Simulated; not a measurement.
# C14H16O2W (triplet): what the fields show

Input

```
crystal:
  periodic: [false, false, false]
  atoms:
    - {symbol: W, position_ang: [0.473996, 0.066508, 0.000919]}
    - {symbol: C, position_ang: [-0.722143, 0.912152, 1.858481]}
    - {symbol: O, position_ang: [-1.859091, 1.662948, 1.905085]}
    - {symbol: C, position_ang: [-1.748586, 3.053600, 1.669800]}
    - {symbol: C, position_ang: [-0.918825, -0.502382, 1.768641]}
    - {symbol: C, position_ang: [0.233470, -1.398318, 1.744591]}
    - {symbol: C, position_ang: [1.556505, -0.859080, 1.787180]}
    - {symbol: C, position_ang: [1.754283, 0.559803, 1.794540]}
    - {symbol: C, position_ang: [0.600152, 1.462066, 1.830913]}
    - {symbol: H, position_ang: [-2.777911, 3.457927, 1.694160]}
    - {symbol: H, position_ang: [-1.297243, 3.261809, 0.672774]}
    - {symbol: H, position_ang: [-1.145917, 3.565962, 2.452682]}
    - {symbol: H, position_ang: [-1.943178, -0.888251, 1.697223]}
    - {symbol: H, position_ang: [0.075433, -2.482940, 1.680732]}
    - {symbol: H, position_ang: [2.425178, -1.531181, 1.736422]}
    - {symbol: H, position_ang: [2.767400, 0.982561, 1.771630]}
    - {symbol: H, position_ang: [0.768376, 2.544766, 1.820048]}
    - {symbol: C, position_ang: [-0.436177, -1.074676, -1.860714]}
    - {symbol: O, position_ang: [-1.322415, -2.109349, -1.911223]}
    - {symbol: C, position_ang: [-0.834351, -3.416018, -1.674805]}
    - {symbol: C, position_ang: [-1.014890, 0.231061, -1.772375]}
    - {symbol: C, position_ang: [-0.153754, 1.409504, -1.744433]}
    - {symbol: C, position_ang: [1.266743, 1.255217, -1.781722]}
    - {symbol: C, position_ang: [1.847396, -0.054443, -1.787576]}
    - {symbol: C, position_ang: [0.986283, -1.239468, -1.827839]}
    - {symbol: H, position_ang: [-1.712556, -4.087995, -1.702856]}
    - {symbol: H, position_ang: [-0.346914, -3.492522, -0.675968]}
    - {symbol: H, position_ang: [-0.110990, -3.742307, -2.455133]}
    - {symbol: H, position_ang: [-2.106145, 0.320086, -1.705046]}
    - {symbol: H, position_ang: [-0.604422, 2.408718, -1.681755]}
    - {symbol: H, position_ang: [1.916710, 2.140401, -1.728032]}
    - {symbol: H, position_ang: [2.937641, -0.182074, -1.760601]}
    - {symbol: H, position_ang: [1.445930, -2.234071, -1.815755]}
basis:
  gaussian: {orbitals: def2-TZVP, fitting: {mean_field: def2-universal-jkfit}, initial_orbitals: start.molden}
magnetization: {spin_polarized: true, initial_magnetization: 2}
hamiltonian: {xc: pbe0, dispersion: d4}
scf: {omitted_lower_state_checks: [starts]}
output: {orbitals: {seedname: orbitals}}
```

Command:

```sh
dft run in.yaml --threads 2 --pin off --events-out ev --progress --plain --max-ram 32768MiB --backend cuda --devices 0, --max-vram 18GiB
```

Geometry: PBE-D4/def2-SVP; core potentials replace the inner electrons of W.

The calculation used UKS PBE0-D4/def2-TZVP.

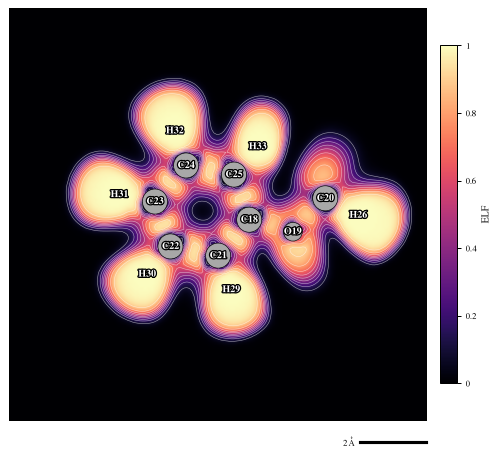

Figure 1. ELF on the plane of atoms C18, C25 and H33. Grey discs cover the atomic cores.

Q: Describe what can be read from this map.

A:
- Atoms in the plane: C, O and H.
- C–O (1.36 Å): the ELF peaks at about 0.90 between the atoms; a shared but strongly polarised pair.
- C–C (1.43 Å): the ELF peaks at about 0.95 between the atoms; localised, covalent bonding.
- C–H (1.10 Å): the ELF climbs to about 1 towards the hydrogen, as it does in any bond to H (an ordinary covalent bond to hydrogen).
- C–O (1.41 Å): the ELF peaks at about 0.90 between the atoms (a polar covalent bond).
- The ELF also peaks beside O19, away from the bonds: non-bonding electrons, paired or unpaired.

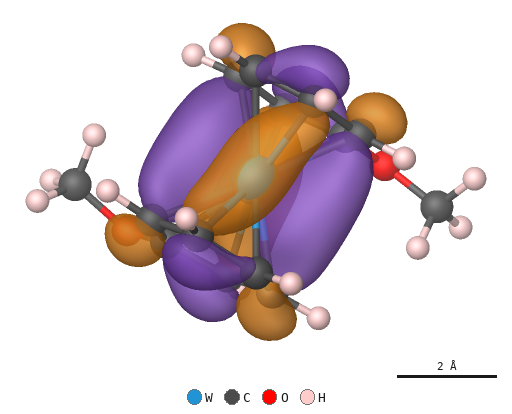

Figure 2. The HOMO−1 (β) at ±0.08 Å⁻³ᐟ² (orange and purple are the two phases), seen from one side.

Q: What is the character of this orbital?

A: It lies mainly on W1 (about 45 %). Its energy is −5.22 eV.

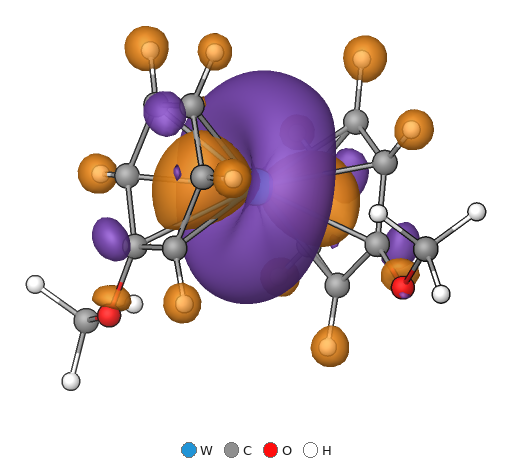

Figure 3. The LUMO (β) at ±0.08 Å⁻³ᐟ² (orange and purple are the two phases), seen at a tilt.

Q: Where does this orbital lie, and at what energy?

A: By Hirshfeld shares it lies mainly on W1 (about 60 %). Its energy is −1.90 eV.

Timing: the PBE0-D4/def2-TZVP single point behind this (33 atoms in its input) took 11 s on one NVIDIA H100 GPU, with 2 threads of AMD EPYC 7R13. The host and GPU were shared, and the program was a development build.
